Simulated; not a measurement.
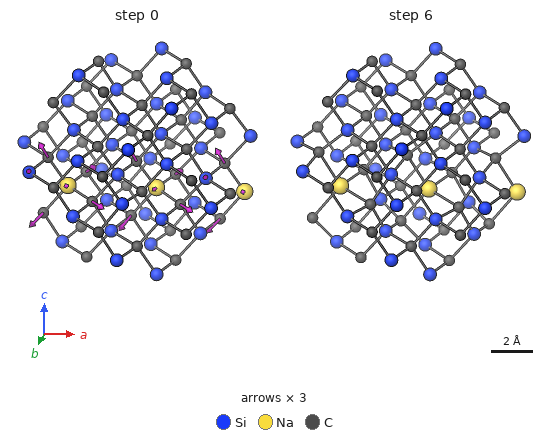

The structure of a defect cell of composition Si$_{30}$Na$_{2}$C$_{32}$ before (left) and after (right) a relaxation, at one scale. The purple arrows give the displacements, magnified 3 times.

The picture is a ball-and-stick view of the atoms within 5.8 Å of the atom that moves most (axes of the cell of the calculation (origin shifted)), seen from a free direction.

Level of theory: DFT, PBEsol, PAW, plane waves. Set-up: plane-wave cutoff 420 eV; k-point mesh 1 × 1 × 1; mesh shifted by (0.25, 0.25, 0.25); no spin polarisation; atoms relaxed in a fixed cell; force threshold 0.03 eV/Å; at most 80 steps.

### Describe what moved and what it gained.

After 6 geometry steps the energy has fallen by 7.610 eV per cell of the calculation. Largest force component: 4.8 eV/Å at the start, 0.01 eV/Å at the end. A C atom moves most: 0.37 Å roughly along [−1 −1 1]. By element the largest moves are C 0.37 Å, Na 0.11 Å, Si 0.10 Å. The lattice vectors keep their values. Some distances before and after: C–Na 1.818 → 2.193 Å, C–Na 1.837 → 2.205 Å, C–Na 1.870 → 2.207 Å, C–Na 1.876 → 2.193 Å. Among the angles between lasting bonds that change: Si–C–Na 112.8° → 98.5°, Si–C–Na 112.7° → 98.5°, C–Si–C 113.1° → 99.4°.

Timing: the PBEsol relaxation behind this (64 atoms in its input) took 7.9 s on one NVIDIA GB300 GPU, with 8 threads of Arm Neoverse V2. Command: `dft run in.yaml --threads 8 --pin off --max-ram 118750MiB --runs-dir r --events-out ev --progress --plain --backend cuda --devices 0,`. The host was shared, and the program was a development build.
